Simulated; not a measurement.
## Atomic calculation for Ta (charge +2.75)

System: Ta with charge +2.75 in the configuration [Xe] 4f14 5d2.25 (5d: 2 up, 0.25 down).
Method: scalar-relativistic Kohn-Sham, r2SCAN, spin-polarised, spherical densities, finite nucleus (the in-house radial solver).

### Input file
```
Z 73
configuration [Xe] 4f14 5d2 5d0.25
relativity scalar-relativistic
functional r2scan,r2scan
spin polarised
nucleus finite rms 5.3507 fm
c 137.035999084
```

Energies in input and log are in hartree, lengths in bohr (the nuclear radius in fm).

### Log
```
1s      1   1.0000       -2479.19791091
2s      1   1.0000        -427.65056226
2p      1   3.0000        -374.80418127
3s      1   1.0000         -99.02507505
3p      1   3.0000         -83.23114903
3d      1   5.0000         -64.76758065
4s      1   1.0000         -21.11840499
4p      1   3.0000         -15.91457533
4d      1   5.0000          -9.21827573
4f      1   7.0000          -1.83231023
5s      1   1.0000          -3.67095900
5p      1   3.0000          -2.41378549
5d      1   2.0000          -0.98643312
1s      2   1.0000       -2479.19834561
2s      2   1.0000        -427.64602728
2p      2   3.0000        -374.80081249
3s      2   1.0000         -99.02537378
3p      2   3.0000         -83.23109942
3d      2   5.0000         -64.76555915
4s      2   1.0000         -21.11591221
4p      2   3.0000         -15.91255970
4d      2   5.0000          -9.21569302
4f      2   7.0000          -1.82440768
5s      2   1.0000          -3.63856888
5p      2   3.0000          -2.36584385
5d      2   0.2500          -0.91470149
Etot -15602.51420267827
Ekin 17138.370791342204
Encl -38466.68556803231
Eh 6040.802465910099
Exc -315.00189189826074
err 2.1569054844876386e-06
it 12
```

### Orbitals

```csv
orbital,occupation,energy (eV),⟨r⟩ (bohr),outer maximum (bohr)
1s down,1,−67462.4,0.01867,0.0117
1s up,1,−67462.4,0.01867,0.0117
2s up,1,−11637.0,0.07894,0.0668
2s down,1,−11636.8,0.07894,0.0668
2p up,3,−10198.9,0.07057,0.0548
2p down,3,−10198.8,0.07057,0.0548
3s down,1,−2694.6,0.2046,0.188
3s up,1,−2694.6,0.2046,0.188
3p up,3,−2264.8,0.2047,0.186
3p down,3,−2264.8,0.2047,0.186
3d up,5,−1762.4,0.1857,0.152
3d down,5,−1762.4,0.1857,0.152
4s up,1,−574.661,0.4589,0.429
4s down,1,−574.593,0.4589,0.429
4p up,3,−433.058,0.4875,0.450
4p down,3,−433.003,0.4876,0.450
4d up,5,−250.842,0.5232,0.462
4d down,5,−250.772,0.5231,0.462
5s up,1,−99.892,1.104,0.991
5s down,1,−99.011,1.098,0.988
5p up,3,−65.682,1.285,1.12
5p down,3,−64.378,1.274,1.12
4f up,7,−49.860,0.6389,0.443
4f down,7,−49.645,0.6349,0.442
5d up,2,−26.842,1.852,1.50
5d down,0.25,−24.890,1.855,1.48
```

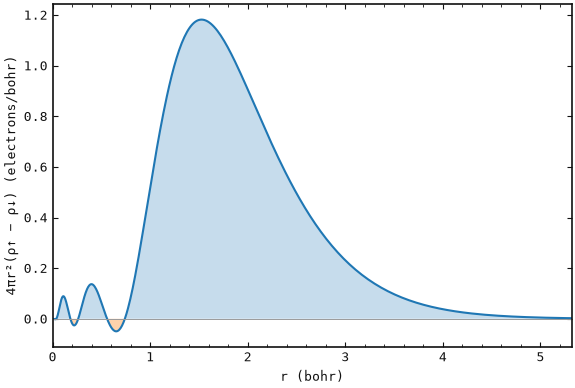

*The radial spin density.*

The curve integrates to 1.75 unpaired electrons, held by 5d (+1.75). Its largest value, 1.18 electrons/bohr, lies near r = 1.5 bohr. Regions of the opposite sign hold 0.0074 electrons in all, from the polarisation of filled shells.

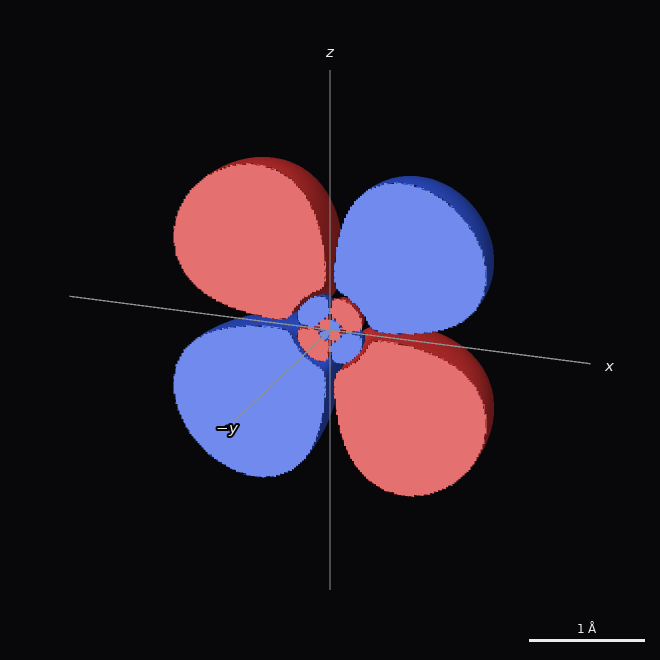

*The 5d(xz) orbital of up spin. The radial function comes from the spherical calculation and is multiplied by a real spherical harmonic; the overall sign is chosen so that the largest lobe of P(r) is positive; at the scalar-relativistic level it is the large component. The surface of constant |ψ| that holds about 90 % of the electron is drawn, blue where ψ is positive and red where it is negative, with the half in front of the xz plane cut away and the cut face painted.*

It has the nodal planes xy and yz and 2 radial nodes, at r = 0.216 and 0.648 bohr. The outermost maximum of P² lies at 1.50 bohr, ⟨r⟩ = 1.85 bohr, 90 % of the charge lies within 2.82 bohr, and the eigenvalue is −26.8 eV, with 2 electrons in the shell for this spin.

### Key numbers

```tsv
quantity	value
outcome	converged
total energy	−15602.5142 hartree
kinetic energy	17138.3708 hartree
electron–nucleus energy	−38466.6856 hartree
Hartree energy	6040.8025 hartree
exchange–correlation energy	−315.001892 hartree
radius at density 0.001 e/bohr³	3.45 bohr
SCF iterations	12
hardware	1 CPU thread, shared host
```

Cost: the run behind this took 0.32 s on one thread (processor not recorded).
